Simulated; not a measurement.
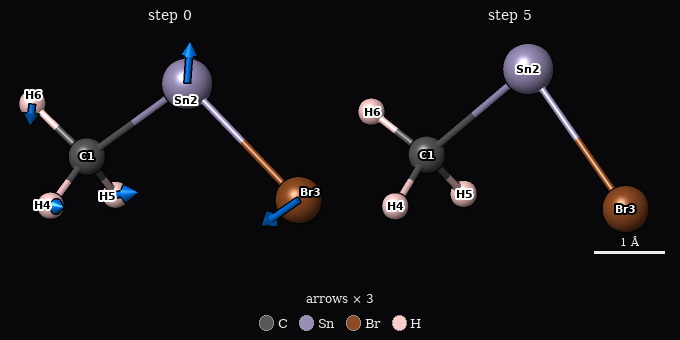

The structure of CH$_{3}$BrSn (coarse preliminary run) before (left) and after (right) a relaxation, at one scale. The blue arrows give the displacements, magnified 3 times.

Style: ball-and-stick. Shown from a free direction.

The start comes from a force field.

These are results of an electronic-structure code, RKS PBE-D4/def2-SVP, not measurements.

The input:
```yaml
crystal:
  periodic: [false, false, false]
  atoms:
    - {symbol: C, position_ang: [-0.422800, 0.464600, -0.342200]}
    - {symbol: Sn, position_ang: [0.308100, -0.338200, 1.453000]}
    - {symbol: Br, position_ang: [1.898700, -2.174400, 0.862900]}
    - {symbol: H, position_ang: [-0.920000, -0.268000, -0.937100]}
    - {symbol: H, position_ang: [0.363700, 0.915200, -0.977100]}
    - {symbol: H, position_ang: [-1.185500, 1.336800, -0.105700]}
basis:
  gaussian: {orbitals: def2-SVP}
hamiltonian: {xc: pbe, dispersion: d4}
relax: {f_tol: 0.03, max_steps: 200}
```

**Summarise the run.**

The largest move after the best rigid fit is that of Br3, 0.27 Å. Largest moves by element: Br 0.27 Å, Sn 0.21 Å, H 0.13 Å, C 0.03 Å. Some distances before and after: C1–Sn2 2.098 → 2.221 Å, Sn2–Br3 2.500 → 2.575 Å, C1–H6 1.183 → 1.109 Å, C1–H4 1.067 → 1.110 Å. Bond angles that change, for instance: C1–Sn2–Br3 107.5° → 94.1°, Sn2–C1–H5 113.5° → 109.1°, H5–C1–H6 105.8° → 109.6°. After 5 geometry steps the energy has fallen by 0.328 eV. The largest force component goes from 2.8 to 0.011 eV/Å.

Timing: a run of the calculation behind this (6 atoms in its input) needed 5.5 s (wall time) on 2 threads (processor not recorded). The program was a development build.
